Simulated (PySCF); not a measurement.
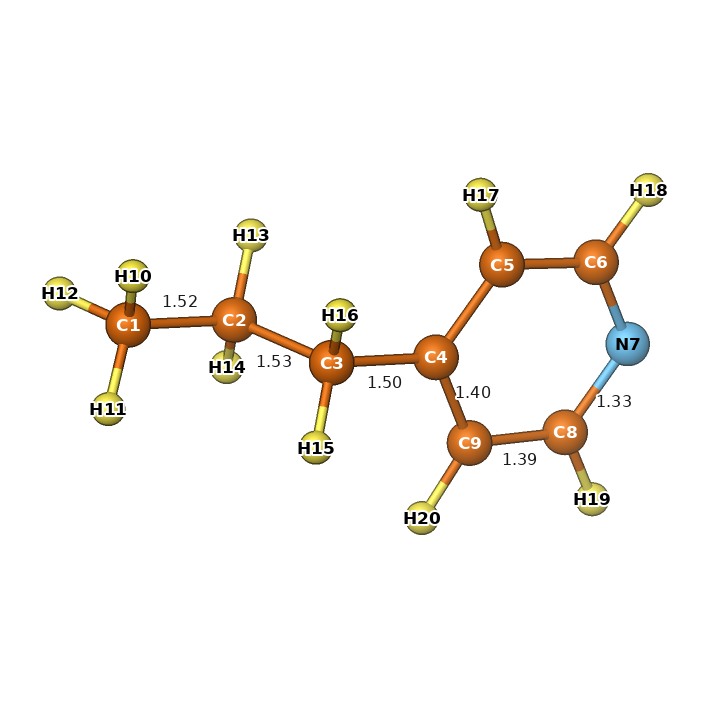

Bond lengths are marked in Å; every bond is drawn as one stick. Computed geometry: PBE0-D3(BJ)/def2-SVP optimisation. No frequency run is at hand to confirm it as a minimum.

> Which of the marked bonds are single, double, triple or aromatic?

C1–C2 single; C2–C3 single; C3–C4 single; C4–C9 aromatic; N7–C8 aromatic; C8–C9 aromatic.

> Write the SMILES.

CCCc1ccncc1

The PBE0-D3(BJ)/def2-SVP geometry optimisation behind this (20 atoms in its input) took 3.8 min (wall time) on one thread (processor not recorded).
